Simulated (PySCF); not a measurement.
# Geometry relaxation of C2H8N2

- system: C2H8N2
- method: PBE0-D3(BJ)/def2-SVP geometry optimisation, gas phase (PySCF 2.14.0)

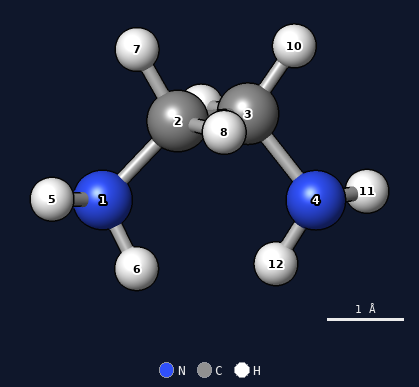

The starting structure (ball-and-stick view, seen at a tilt; atoms are numbered from 1 in the order of the input).

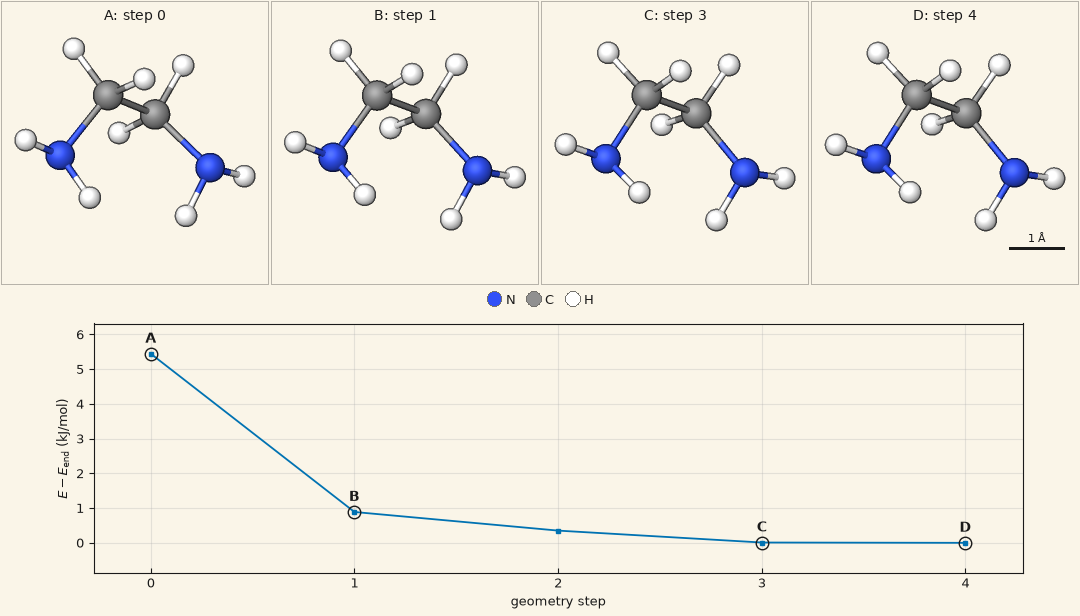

Frames of the relaxation (ball-and-stick view, seen at a tilt) above the curves, on which the letters mark them (steps are counted from 0).

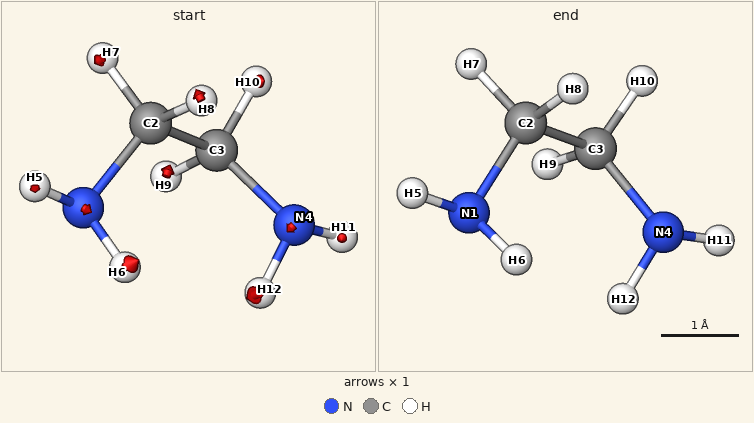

Before (left) and after (right) the relaxation, at one scale (ball-and-stick view, seen at a tilt). The red arrows give the displacements, at true length. H6 moves most after the best rigid fit: 0.31 Å. Largest moves by element: H 0.31 Å, N 0.14 Å, C 0.04 Å. Among the contacts that change: C2–C3 1.530 → 1.520 Å, C2–H7 1.093 → 1.103 Å, C2–H8 1.101 → 1.110 Å, C3–N4 1.457 → 1.453 Å. Over 4 geometry steps the energy falls by 5.44 kJ/mol. Largest force component: 0.59 eV/Å at the start, 0.0068 eV/Å at the end. (Atoms are counted from 1 in the order of the input.)

The input that produced these results follows, with the program's output.

## Input
```
{"job": {"xc": "PBE0", "basis": "def2-SVP", "d3": "d3bj", "grid": 1, "kind": "geom"}, "charge": 0, "multiplicity": 1}
N      0.903577    -1.221411     0.620779
C      0.793881     0.228004     0.523183
C     -0.655964     0.642084     0.264332
N     -1.048596     0.304447    -1.097179
H      1.847070    -1.479682     0.888463
H      0.723218    -1.642505    -0.284962
H      1.109139     0.645814     1.482946
H      1.423969     0.660075    -0.269981
H     -1.291210     0.170596     1.030319
H     -0.733659     1.727346     0.370751
H     -1.974875     0.668159    -1.293022
H     -1.094154    -0.704298    -1.199423
```

The first line tells a small driver script what to run in PySCF; the rest is the geometry in Å.

Run as:
```bash
OMP_NUM_THREADS=1 python <driver script> task.json out
```

## Output
```
step   0  E = -190.15657574  max force = 0.011415
step   1  E = -190.15831122  max force = 0.003031
step   2  E = -190.15851546  max force = 0.001398
step   3  E = -190.15864614  max force = 0.000278
step   4  E = -190.15864951  max force = 0.000132
optimisation converged
```

## Trajectory as extended XYZ (Å, eV, eV/Å), 5 frames, from step=0 to step=4
```
12
Properties=species:S:1:pos:R:3:forces:R:3 step=0 energy=-5174.42399
N     0.9036   -1.2214    0.6208   -0.2291   0.2458   0.1507
C     0.7939    0.2280    0.5232   -0.5870  -0.4196  -0.0111
C    -0.6560    0.6421    0.2643    0.4780  -0.2667  -0.4708
N    -1.0486    0.3044   -1.0972    0.2965   0.1634   0.1451
H     1.8471   -1.4797    0.8885    0.1096  -0.1238  -0.0663
H     0.7232   -1.6425   -0.2850    0.1507  -0.1019  -0.1380
H     1.1091    0.6458    1.4829    0.1134   0.1843   0.2361
H     1.4240    0.6601   -0.2700    0.1057   0.2488  -0.1314
H    -1.2912    0.1706    1.0303   -0.0752  -0.0242   0.2924
H    -0.7337    1.7273    0.3708   -0.0296   0.2998   0.0984
H    -1.9749    0.6682   -1.2930   -0.1400  -0.0775  -0.0667
H    -1.0941   -0.7043   -1.1994   -0.1931  -0.1284  -0.0384
12
Properties=species:S:1:pos:R:3:forces:R:3 step=1 energy=-5174.47121
N     0.9060   -1.2275    0.5389   -0.0244  -0.0725  -0.0452
C     0.7843    0.2189    0.5373    0.1008   0.1118  -0.1129
C    -0.6424    0.6531    0.2518   -0.0958  -0.0542   0.1558
N    -1.0683    0.2319   -1.0704    0.0045  -0.0637  -0.0567
H     1.8278   -1.5089    0.8672   -0.0333   0.0318   0.0143
H     0.8465   -1.5770   -0.4176    0.0072   0.0510   0.0191
H     1.0690    0.5991    1.5337   -0.0176  -0.0416  -0.0254
H     1.4443    0.7244   -0.2023   -0.0151  -0.0206   0.0588
H    -1.2832    0.2647    1.0744    0.0193   0.0463  -0.0392
H    -0.6865    1.7548    0.3039    0.0073  -0.0407  -0.0332
H    -1.9690    0.6444   -1.3050    0.0410   0.0168   0.0201
H    -1.2283   -0.7755   -1.0742    0.0062   0.0357   0.0444
12
Properties=species:S:1:pos:R:3:forces:R:3 step=2 energy=-5174.47677
N     0.9108   -1.2223    0.4254    0.0557  -0.0272  -0.0084
C     0.7903    0.2210    0.5347    0.0673   0.0471  -0.0216
C    -0.6377    0.6611    0.2671   -0.0655   0.0094   0.0550
N    -1.0976    0.1561   -1.0146   -0.0583  -0.0067  -0.0171
H     1.7961   -1.5374    0.8155   -0.0099   0.0195   0.0239
H     0.9474   -1.4763   -0.5613   -0.0701   0.0128   0.0097
H     1.0593    0.5304    1.5591    0.0203  -0.0375  -0.0207
H     1.4584    0.7783   -0.1562    0.0135  -0.0291   0.0193
H    -1.2656    0.3387    1.1252   -0.0137   0.0110  -0.0290
H    -0.6611    1.7642    0.2503   -0.0265  -0.0270  -0.0202
H    -1.9590    0.6201   -1.2935    0.0155   0.0281   0.0089
H    -1.3444   -0.8278   -0.9123    0.0719  -0.0002   0.0003
12
Properties=species:S:1:pos:R:3:forces:R:3 step=3 energy=-5174.48033
N     0.9014   -1.2267    0.4491    0.0043   0.0043   0.0130
C     0.7933    0.2197    0.5326    0.0070   0.0033   0.0074
C    -0.6361    0.6634    0.2715   -0.0133   0.0080  -0.0040
N    -1.0891    0.1857   -1.0234    0.0036   0.0113  -0.0003
H     1.8015   -1.5373    0.8068   -0.0028  -0.0019  -0.0011
H     0.8844   -1.5055   -0.5307   -0.0032   0.0076  -0.0143
H     1.0774    0.5380    1.5497   -0.0003  -0.0081  -0.0057
H     1.4594    0.7596   -0.1727    0.0034  -0.0043  -0.0017
H    -1.2668    0.3231    1.1197   -0.0025  -0.0029  -0.0017
H    -0.6659    1.7659    0.2720    0.0021  -0.0077  -0.0027
H    -1.9682    0.6289   -1.2788    0.0007  -0.0001  -0.0009
H    -1.2930   -0.8104   -0.9574    0.0010  -0.0094   0.0119
12
Properties=species:S:1:pos:R:3:forces:R:3 step=4 energy=-5174.48042
N     0.8964   -1.2297    0.4337    0.0004   0.0004   0.0050
C     0.7959    0.2161    0.5325    0.0020   0.0000  -0.0014
C    -0.6325    0.6676    0.2766   -0.0068  -0.0007  -0.0032
N    -1.0919    0.1872   -1.0149    0.0030   0.0013  -0.0009
H     1.7951   -1.5494    0.7869   -0.0005  -0.0010  -0.0021
H     0.8764   -1.4959   -0.5497   -0.0005   0.0018  -0.0035
H     1.0830    0.5226    1.5520    0.0008  -0.0008   0.0009
H     1.4641    0.7588   -0.1687    0.0006  -0.0002   0.0006
H    -1.2624    0.3325    1.1275    0.0005  -0.0007   0.0002
H    -0.6570    1.7700    0.2737    0.0024   0.0007   0.0014
H    -1.9703    0.6327   -1.2692   -0.0010  -0.0004   0.0003
H    -1.2988   -0.8080   -0.9422   -0.0010  -0.0006   0.0028
```

## Key numbers

- outcome: converged
- total energy: −190.158650 hartree
- dipole moment: 0.05 D
- point group: C2
- hardware: 1 CPU thread, shared host
- wall time: 9.2 s
- peak memory: 0.4 GiB

Hardware: one thread of Intel Xeon 6975P-C. The machine was shared with other jobs.
